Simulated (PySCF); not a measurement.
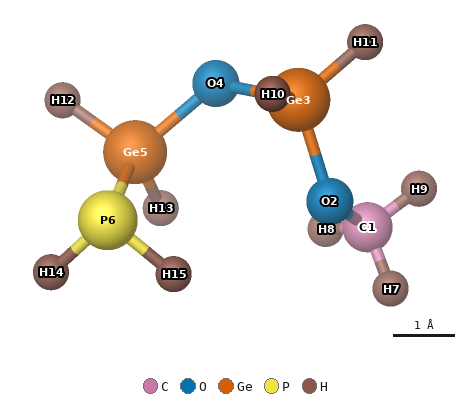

Fig. 1: The structure (ball-and-stick view, seen at a tilt; atoms are numbered from 1 in the order of the input). Sticks mark near contacts.

## CH$_{9}$Ge$_{2}$O$_{2}$P: one change and its effect

System: CH$_{9}$Ge$_{2}$O$_{2}$P, SMILES C[O][GeH2][O][GeH2][PH2].
Method of run A: GIAO PBE0/STO-3G NMR shielding, non-relativistic, gas phase (PySCF 2.14.0).

The geometry comes from this level: PBE0-D3(BJ)/def2-SVP. Text and figures count atoms from 1; the logs count them from 0 in places.

## The input, run A
```
{"job": {"kind": "nmr", "xc": "PBE0", "basis": "STO-3G", "pop": true}, "charge": 0, "multiplicity": 1}
C     -2.080821     0.185385    -1.130646
O     -1.272907     0.918041    -0.249650
Ge    -0.785618     0.238050     1.320608
O      0.361552    -1.074503     1.014123
Ge     1.671513    -1.058460    -0.201780
P      2.511680     1.106993    -0.349405
H     -2.392224     0.847439    -1.953729
H     -1.546759    -0.676563    -1.572049
H     -2.997430    -0.200197    -0.644484
H     -0.109156     1.406438     2.045204
H     -1.994433    -0.396716     2.025920
H      2.754424    -2.013799     0.330042
H      1.083370    -1.580958    -1.530158
H      3.359440     0.769688    -1.450998
H      1.434373     1.538743    -1.181232
```

The first line tells a small driver script what to run in PySCF; the rest is the geometry in Å.

Hardware: 1 CPU thread, shared host.

## Output (run A)
```
coarse grid: 59032 points
cycle   1  E = -4633.9198955239  dE = -4.340e+00  |g| = 9.573e-01  |ddm| = 4.553e+00
cycle   2  E = -4633.3894189924  dE =  5.305e-01  |g| = 1.768e+00  |ddm| = 4.022e+00
cycle   3  E = -4634.2785132279  dE = -8.891e-01  |g| = 2.925e-01  |ddm| = 2.702e+00
cycle   4  E = -4634.3012281239  dE = -2.271e-02  |g| = 1.472e-01  |ddm| = 6.469e-01
cycle   5  E = -4634.3080182257  dE = -6.790e-03  |g| = 2.517e-02  |ddm| = 2.277e-01
cycle   6  E = -4634.3082499832  dE = -2.318e-04  |g| = 1.683e-03  |ddm| = 4.319e-02
cycle   7  E = -4634.3082513343  dE = -1.351e-06  |g| = 4.863e-04  |ddm| = 4.730e-03
final grid: 119976 points
cycle   8  E = -4634.3081927116  dE = -3.676e-08  |g| = 4.091e-04  |ddm| = 1.699e-03
cycle   9  E = -4634.3081927020  dE =  9.557e-09  |g| = 4.524e-04  |ddm| = 1.551e-03
cycle  10  E = -4634.3081927788  dE = -7.676e-08  |g| = 9.077e-05  |ddm| = 8.446e-04
cycle  11  E = -4634.3081927816  dE = -2.790e-09  |g| = 5.190e-06  |ddm| = 1.409e-04
cycle  12  E = -4634.3081927816  dE = -1.000e-11  |g| = 1.271e-06  |ddm| = 1.339e-05
converged SCF energy = -4634.3081927816

GIAO shielding tensors (ppm)
atom      isotropic    diamagn.    paramagn.     s11        s22        s33       span
  0 C      185.727     246.637     -60.911    160.966    164.862    231.352     70.386
  1 O      420.219     379.156      41.064    332.481    455.325    472.852    140.371
  2 Ge    1960.541    2733.392    -772.851   1747.088   1983.104   2151.431    404.343
  3 O      502.157     373.855     128.302    316.503    558.774    631.195    314.692
  4 Ge    1986.490    2734.392    -747.902   1803.880   1893.171   2262.420    458.540
  5 P      760.773     955.270    -194.498    705.837    745.600    830.881    125.044
  6 H       30.573      29.812       0.761     26.205     26.938     38.576     12.372
  7 H       31.015      33.333      -2.318     25.604     31.134     36.308     10.704
  8 H       31.226      30.466       0.760     26.583     28.633     38.462     11.878
  9 H       30.005      32.334      -2.328     24.417     26.171     39.428     15.010
 10 H       30.052      32.052      -2.000     24.537     25.187     40.432     15.895
 11 H       29.972      31.061      -1.089     23.906     25.083     40.927     17.021
 12 H       30.259      33.617      -3.359     24.203     26.618     39.955     15.752
 13 H       32.767      30.617       2.150     27.080     29.160     42.061     14.981
 14 H       32.419      34.172      -1.754     25.560     32.223     39.472     13.912
```

Run B used a changed input.

## The two runs side by side

```tsv
quantity	run A	run B
outcome	converged	converged
total energy (hartree)	−4634.308193	−4688.601983
HOMO (eV)	−3.45	−7.46
LUMO (eV)	5.19	−0.16
dipole moment (D)	0.60	0.98
shielding of C1 (ppm)	185.7	131.0
shielding of O2 (ppm)	420.2	287.6
shielding of Ge3 (ppm)	1960.5	1359.8
shielding of O4 (ppm)	502.2	285.6
shielding of Ge5 (ppm)	1986.5	1369.2
shielding of P6 (ppm)	760.8	564.3
shielding of H13 (ppm)	30.3	25.2
SCF iterations	12	12
basis functions	69	280
wall time (shared host)	8.8 s	64 s
```

Which change of the input explains these differences?

The change (lines with − go, lines with + come):
```diff
-"basis": "STO-3G"
+"basis": "def2-TZVP"
```

The total energy of run B is 34069.9 kcal/mol lower, which measures the change of settings and not a stability. The HOMO goes from −3.45 to −7.46 eV. The LUMO goes from 5.19 to −0.16 eV. The dipole moment goes from 0.60 to 0.98 D. Of all shieldings, the largest change is that of Ge5, by −617.2 ppm. The number of SCF iterations is the same. The basis functions go from 69 to 280.

## Output (run B)
```
coarse grid: 59032 points
cycle   1  E = -4688.3453622213  dE = -7.414e-01  |g| = 1.385e+00  |ddm| = 2.883e+00
cycle   2  E = -4687.7018324593  dE =  6.435e-01  |g| = 2.335e+00  |ddm| = 2.058e+00
cycle   3  E = -4688.5831284262  dE = -8.813e-01  |g| = 3.334e-01  |ddm| = 1.589e+00
cycle   4  E = -4688.6007284474  dE = -1.760e-02  |g| = 9.376e-02  |ddm| = 2.287e-01
cycle   5  E = -4688.6015565532  dE = -8.281e-04  |g| = 5.403e-02  |ddm| = 7.213e-02
cycle   6  E = -4688.6020524243  dE = -4.959e-04  |g| = 7.265e-03  |ddm| = 3.226e-02
cycle   7  E = -4688.6020618177  dE = -9.393e-06  |g| = 1.580e-03  |ddm| = 5.426e-03
final grid: 119976 points
cycle   8  E = -4688.6019821680  dE =  4.272e-08  |g| = 2.111e-03  |ddm| = 4.199e-03
cycle   9  E = -4688.6019813399  dE =  8.281e-07  |g| = 3.118e-03  |ddm| = 3.440e-03
cycle  10  E = -4688.6019829930  dE = -1.653e-06  |g| = 4.418e-04  |ddm| = 1.974e-03
cycle  11  E = -4688.6019830321  dE = -3.908e-08  |g| = 6.743e-05  |ddm| = 2.781e-04
cycle  12  E = -4688.6019830327  dE = -6.648e-10  |g| = 1.345e-05  |ddm| = 4.326e-05
converged SCF energy = -4688.6019830327

GIAO shielding tensors (ppm)
atom      isotropic    diamagn.    paramagn.     s11        s22        s33       span
  0 C      131.006     242.836    -111.829    101.133    105.638    186.249     85.116
  1 O      287.574     389.864    -102.291    193.636    322.836    346.248    152.612
  2 Ge    1359.809    2762.976   -1403.166   1307.959   1340.760   1430.710    122.750
  3 O      285.574     388.314    -102.740    229.978    273.841    352.903    122.925
  4 Ge    1369.249    2759.417   -1390.168   1209.192   1329.253   1569.302    360.110
  5 P      564.308     967.155    -402.847    503.696    563.105    626.124    122.428
  6 H       27.704      28.898      -1.194     23.794     24.903     34.415     10.622
  7 H       27.695      30.842      -3.147     22.746     26.690     33.649     10.903
  8 H       27.982      29.090      -1.107     24.051     25.045     34.851     10.799
  9 H       25.861      29.655      -3.794     19.511     21.685     36.387     16.876
 10 H       25.886      28.989      -3.103     19.466     20.770     37.423     17.957
 11 H       25.738      28.067      -2.329     19.213     21.215     36.784     17.571
 12 H       25.156      29.603      -4.447     19.069     21.173     35.225     16.156
 13 H       29.815      29.010       0.805     24.990     26.287     38.167     13.177
 14 H       29.025      31.073      -2.048     22.987     28.715     35.375     12.387
```

For both runs: Spin–orbit coupling is left out, which matters for the heavy atoms.
